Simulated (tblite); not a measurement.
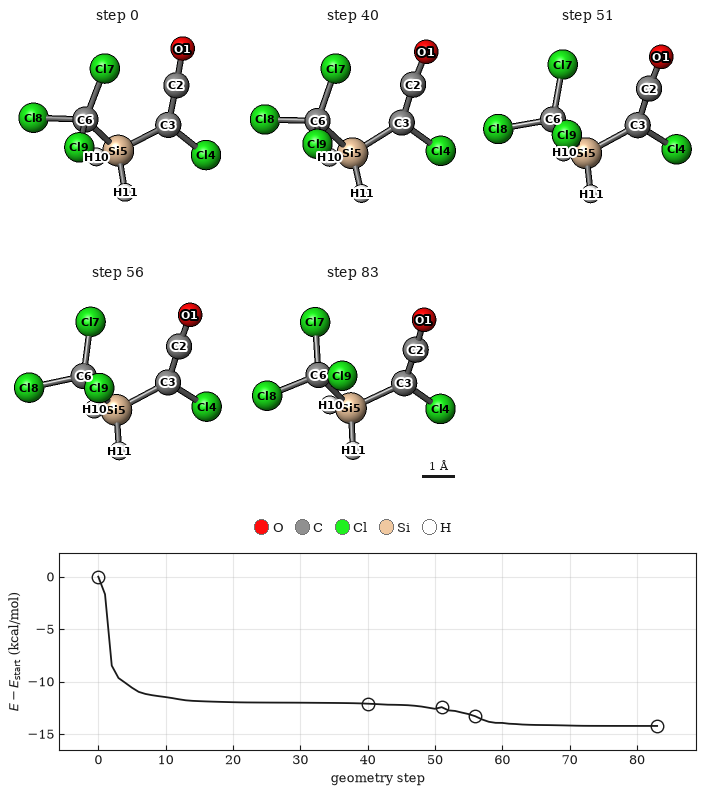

Frames of a relaxation of C3H2Cl4OSi, marked on the history of the run. The picture is a ball-and-stick view, seen at a tilt.

Level of theory: tblite, GFN2-xTB geometry optimisation, gas phase. 

**What happens along the run?**

Over 83 geometry steps the energy falls by 14.2 kcal/mol. The largest moves after the best rigid fit, 1.29 Å, are those of Cl7 and Cl9. Largest moves by element: Cl 1.29 Å, O 0.87 Å, C 0.51 Å, H 0.38 Å, Si 0.24 Å. Among the contacts that change: Si5–C6 1.847 → 1.937 Å, O1–C2 1.230 → 1.156 Å, C3–Si5 1.835 → 1.877 Å, C2–C3 1.333 → 1.300 Å. Among the angles between lasting bonds that change: C3–Si5–C6 112.8° → 105.4°, H10–Si5–H11 108.5° → 115.0°, C3–Si5–H10 106.7° → 111.6°. Among other motions, groups turn about Si5–C6 by about 50°. Cost: 0.81 s on 1 thread of Arm Neoverse V2, on a shared host. From step 0 to 40: O1 moves most (0.29 Å), energy −12.1 kcal/mol. From step 40 to 51: Cl atoms move most (0.55 Å), energy −0.33 kcal/mol. From step 51 to 56: Cl9 moves most (0.14 Å), energy −0.87 kcal/mol. From step 56 to 83: Cl9 moves most (0.47 Å), energy −0.92 kcal/mol.

| step | E − E(0), kcal/mol |
| --- | --- |
| 0 | 0.00 |
| 1 | -1.68 |
| 2 | -8.48 |
| 3 | -9.66 |
| 4 | -10.12 |
| 5 | -10.59 |
| 6 | -10.99 |
| 7 | -11.18 |
| 8 | -11.30 |
| 9 | -11.40 |
| 10 | -11.48 |
| 14 | -11.84 |
| 18 | -11.94 |
| 22 | -11.99 |
| 25 | -12.01 |
| 29 | -12.02 |
| 33 | -12.03 |
| 37 | -12.06 |
| 41 | -12.14 |
| 45 | -12.23 |
| 48 | -12.38 |
| 52 | -12.75 |
| 56 | -13.31 |
| 60 | -13.95 |
| 64 | -14.12 |
| 68 | -14.17 |
| 71 | -14.21 |
| 75 | -14.23 |
| 79 | -14.23 |
| 83 | -14.23 |
